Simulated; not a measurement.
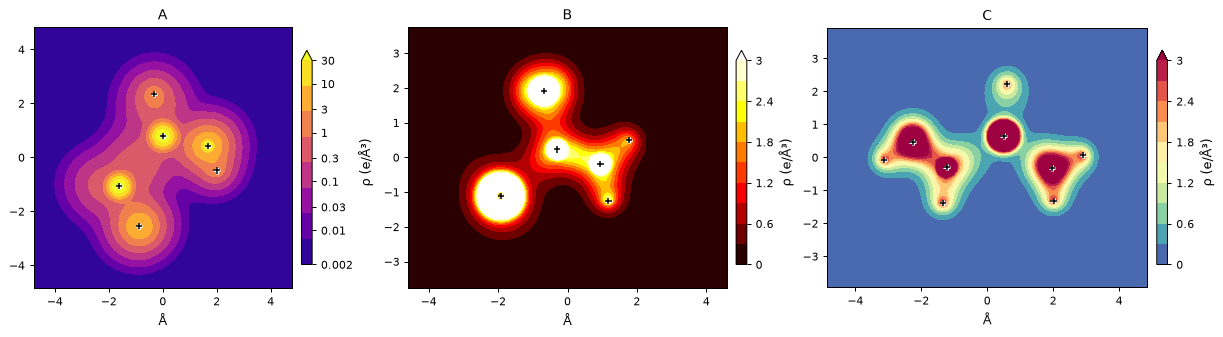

The total electron density of 3 systems, each on a plane through atoms (crosses mark nuclei in the plane).

These are results of RKS PBE0-D4/def2-TZVPP, not measurements.

System 1: CH$_{5}$AlN$_{2}$, the molecular plane. Geometry: PBE0-D4/def2-TZVP.

```xyz
9

N     0.0659    1.7512   -1.5027
C    -0.4233    1.0563   -0.5497
Al    0.6427   -0.5262   -0.0419
N     0.0291   -1.5535    1.2604
H    -0.5193    2.5603   -1.7333
H    -1.3743    1.3530   -0.0736
H     2.0029   -0.9014   -0.7473
H     0.4898   -2.3834    1.5982
H    -0.8249   -1.4026    1.7727
```

System 2: AlH$_{5}$O$_{2}$Si (SMILES [OH][AlH][SiH2]O), the plane of atoms O1, Al2 and H6. Geometry: PBE0-D4/def2-TZVP.

```xyz
9

O    -0.9876    2.1420   -0.4646
Al   -0.2880    1.2242    0.7849
Si    0.3616   -1.1103    0.2951
O     0.2232   -1.4744   -1.3241
H    -1.1852    1.7722   -1.3240
H    -0.1140    1.9794    2.1665
H     1.7458   -1.4122    0.7800
H    -0.5426   -2.0761    0.9802
H     0.8752   -1.0909   -1.9113
```

System 3: C$_{2}$H$_{3}$ClTe (SMILES C=C(Cl)[TeH]), the plane of atoms Cl3, C2 and Te4. Geometry: PBE0-D4/def2-TZVP; core potentials replace the inner electrons of Te.

```xyz
7

C     0.2043   -0.1863    1.1929
C    -0.2223    0.1627   -0.0124
Cl   -1.8846    0.5292   -0.2960
Te    1.1025    0.4264   -1.6258
H    -0.4699   -0.2148    2.0413
H     1.2411   -0.4546    1.3521
H     0.0900   -0.3305   -2.6979
```

### Match each panel to its system.

Panel A is system 2, AlH$_{5}$O$_{2}$Si: the plane holds O, Al, Si and H. Si–O (1.67 Å): ρ at the midpoint is about 1.1 e/Å³. Panel B is system 3, C$_{2}$H$_{3}$ClTe: the plane holds C, Cl, Te and H. C–C (1.33 Å): the density is about 2.4 e/Å³ at the midpoint. Panel C is system 1, CH$_{5}$AlN$_{2}$: the plane holds N, C, Al and H. C–N (1.28 Å): ρ is about 2.8 e/Å³ halfway.

Time and hardware: 3 timed runs behind this (PBE0-D4/def2-TZVPP single point; inputs of 7 to 9 atoms) needed 2.1 to 3.8 s of wall time each, on 2 threads of Arm Neoverse V1 or Arm Neoverse V2. Launch command: `dft run in.yaml --threads 2 --pin off --events-out ev --progress --plain --max-ram 4352MiB`. The hosts were shared, so the times are rough. The program was a development build.
